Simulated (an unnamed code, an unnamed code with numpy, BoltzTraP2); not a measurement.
# Band extrema and thermoelectric coefficients of KCuBr2 (invented, CuAu-ordered zincblende type)

How do electrons and holes move in KCuBr2 (invented, CuAu-ordered zincblende type)? Find the band edges, their curvature and the transport coefficients against doping.

Main program and level: unnamed code; DFT PBEsol, scalar-relativistic, plane waves, PAW.

## (1) The structure

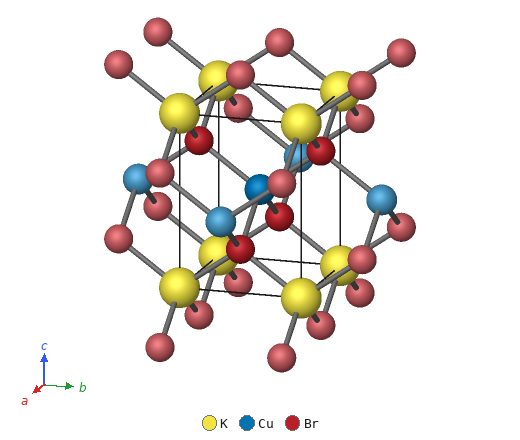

The cell as given, slightly off an axis (potassium yellow, copper blue, bromine red). Some periodic images of atoms are drawn too.

## (2) A first look on a coarse mesh

A cheap first run: it tells metal from semiconductor and sets the mesh and the occupations of what follows.

Input file input.yaml:

```yaml
crystal:
  lattice:
    - [4.67853, 0.0, 0.0]
    - [0.0, 4.67853, 0.0]
    - [0.0, 0.0, 6.61643]
  atoms:
    - { symbol: K, position: [0.0, 0.0, 0.0] }
    - { symbol: Cu, position: [0.5, 0.5, 0.5] }
    - { symbol: Br, position: [0.0, 0.5, 0.25] }
    - { symbol: Br, position: [0.5, 0.0, 0.75] }
kpoints:
  mp_grid: { grid: [4, 4, 4] }
hamiltonian:
  xc: pbesol
scf:
  occupations: { method: gaussian, width: 0.1 }
output:
  forces: true
  stress: true
  eigenvalues: true
```

On the command line:

```bash
$ dft run input.yaml --threads 2 --pin off --max-ram 5120MiB --backend cpu --events-out ev --progress --plain --runs-dir out
```

Then come: rough relaxation; relaxation; tight relaxation; band mesh and path; search between mesh points; locating the extrema; effective masses; transport from the interpolated bands; boltzTraP2; transport again, with the gap or the interpolation changed.

Q: Predict the valence-band maximum.

KCuBr2 (invented, CuAu-ordered zincblende type) has an indirect gap of 1.21 eV at this level, from Γ–M at 0.16 to Γ, with conductivity masses of 0.32 mₑ (from the curvature) for electrons and 2.2 mₑ for holes. The conduction valley is nearly isotropic. At 1e20 cm⁻³ and 300 K the power factor over τ is larger for holes, by a factor of 4.9; equal relaxation times are assumed, which favours heavy bands.

* gap: 1.209 eV, indirect
* valence-band maximum: Γ–M at 0.16
* conduction-band minimum: Γ
* electron masses (mₑ): 0.305, 0.305, 0.342
* hole masses (mₑ): 1.72, 1.81, 4.05
* hole valleys: 4
* Seebeck coefficient at 300 K, n-type 1e19 cm⁻³ (x, y, z): -165, -165, -164 µV/K
* Seebeck coefficient at 300 K, p-type 1e19 cm⁻³ (x, y, z): 563, 563, 473 µV/K

At low doping and high temperature, carriers excited across this gap cut the Seebeck coefficient and raise the Lorenz number. BoltzTraP2 and the finer own interpolation differ by 0 µV/K in the median over 10 shared points, 0 at most. Between 1e17 and 1e18 cm⁻³ the Seebeck coefficient of holes falls by 198 µV/K, the (k/e) ln 10 = 198 µV/K a decade of a non-degenerate gas. Holes this heavy tend to trap themselves as small polarons, for which band transport fails. Semilocal functionals usually give gaps that are too small, and light masses that are too light along with them. Spin–orbit coupling is left out, which can shift and split bands of the heavier elements. The structure was built on a prototype and is not known to exist; its stability against other structures was not tested.

Wall times in the study that this comes from, which may hold more runs than are used here (KCuBr2, 4 atoms), all on 2 threads of Arm Neoverse V2, shared host:

| program | run | level | k-mesh | cutoff | dense mesh | runs | wall time |
| --- | --- | --- | --- | --- | --- | --- | --- |
| unnamed code | SCF | PBEsol | 4×4×4 | 420 eV | – | 1 | 2.9 s |
| unnamed code | cell relaxation | PBEsol | 4×4×4 | 420 eV | – | 1 | 18 s |
| unnamed code | cell relaxation | PBEsol | 6×6×4 | 420 eV | – | 2 | 10 to 31 s each |
| unnamed code | SCF, dense-mesh levels and bands, from a saved state | PBEsol | 6×6×4 | 420 eV | 14×14×10 | 1 | 36 s |
| unnamed code | SCF and states at listed k-points, from a saved state | PBEsol | 6×6×4 | 420 eV | – | 3 | 6.8 to 25 s each |
| BoltzTraP2 | BoltzTraP2 interpolation and integration | PBEsol | – | – | 14×14×10 | 1 | 4 s |
| unnamed code | relaxation of atoms and states at listed k-points | PBEsol | 6×6×4 | 420 eV | – | 6 | 9.4 to 28 s each |
| unnamed code | SCF | PBEsol | 6×6×4 | 420 eV | – | 1 | 22 s |
| unnamed code | DFPT phonons | PBEsol | 6×6×4 | 420 eV | – | 1 | 2.2 min |
| unnamed code | SCF | PBE, spin-orbit | 6×6×4 | 420 eV | – | 1 | 32 s |
| unnamed code | SCF, dense-mesh levels and bands, from a saved state | PBE, spin-orbit | 6×6×4 | 420 eV | 12×12×8 | 1 | 3.2 min |
| unnamed code | SCF and states at listed k-points, from a saved state | PBE, spin-orbit | 6×6×4 | 420 eV | – | 2 | 40 s to 1.9 min each |
| BoltzTraP2 | BoltzTraP2 interpolation and integration | PBE, spin-orbit | – | – | 12×12×8 | 1 | 3.3 s |

[Launcher and loader lines and one remark on files are left out of these logs.]

[Logs are printed without paths, hosts, clocks, repeated set-up lines and the standing remarks that a program may print on its own settings, such as how far it seeks lower states.]

[Hosts, paths, dates, database ids (printed as entryN), source tags and the programs' standing remarks are cut or masked in the printed files.]
